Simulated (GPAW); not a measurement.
# Match the bands to the compounds

WO₂ and WS₂ in single layers of one structure, both calculated in GPAW with the LDA functional. They differ in one element alone, O and S, which stand in one column of the periodic table. Each panel has its zero at its own valence-band top.

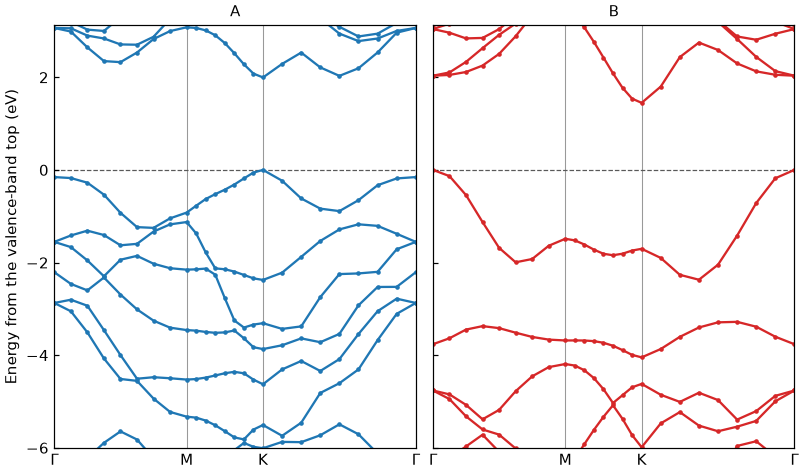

**Which panel shows which compound? The gap rises down the column in these runs.**

A is WS₂ and B is WO₂.

| compound | a (Å) | gap on the path (eV) | kind | valence top | conduction bottom |
| --- | --- | --- | --- | --- | --- |
| WO₂ | 2.78 | 1.45 | indirect | Γ | K |
| WS₂ | 3.12 | 2.00 | direct | K | K |

WO₂ is indirect and WS₂ is direct. Spin–orbit coupling is left out, which matters most for the heaviest of them.

Measured cost of this study's runs, whether or not they are used above (GPAW, LDA, 3 atoms), on shared hosts:

| run | formula | k-mesh | cutoff | hardware | wall time |
| --- | --- | --- | --- | --- | --- |
| SCF | WO2 | 15×15×1 | 600 eV | 8 MPI ranks of Arm Neoverse V1 | 8 s |
| bands | WO2 | – | 600 eV | 8 MPI ranks of Arm Neoverse V1 | 7.9 s |
| SCF | WS2 | 12×12×1 | 450 eV | 4 MPI ranks of Arm Neoverse V1 | 8.2 s |
| bands | WS2 | – | 450 eV | 4 MPI ranks of Arm Neoverse V1 | 8.6 s |

Each time is that of one step. Some steps read the files of earlier runs, which need not all be listed here.
